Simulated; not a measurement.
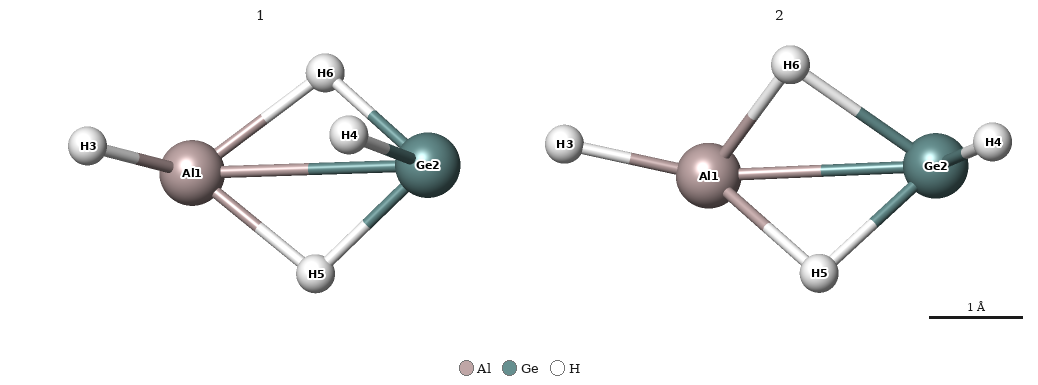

Two geometries of AlGeH4 (multiplicity 2), drawn at one scale. One is the start of a relaxation, the other its converged end. Style: ball-and-stick. Shown at a tilt.

Computed with UKS B3LYP/def2-SVP. (collinear spin; force threshold 0.02 eV/Å; at most 50 steps)

Which of the two is the end point?

Answer. Structure 1 is the relaxed one. The run was meant to prepare an end point of a later path (hydrogen shift) calculation, from a guessed geometry; whether the relaxed structure still is that end point isn't judged here. H4 moves most after the best rigid fit: 1.35 Å. By element the largest moves are H 1.35 Å, Ge 0.36 Å, Al 0.05 Å. Some distances before and after: Al1–H5 2.008 → 1.792 Å, Ge2–H6 1.937 → 1.733 Å, Al1–Ge2 2.528 → 2.708 Å, Ge2–H5 1.805 → 1.733 Å. Bond angles that change, for instance: Al1–Ge2–H4 126.5° → 78.3°, Ge2–Al1–H3 157.7° → 114.5°, Al1–Ge2–H5 52.0° → 40.6°. The energy falls by 17.5 kcal/mol in 10 geometry steps. The largest force component goes from 0.62 to 0.0077 eV/Å.

The B3LYP/def2-SVP relaxation behind this (6 atoms in its input) took 11 s of wall time on 2 threads of Intel Xeon 6975P-C (Granite Rapids), with a peak memory of 0.2 GiB. The host was shared, so the time is rough. The program was a development build.
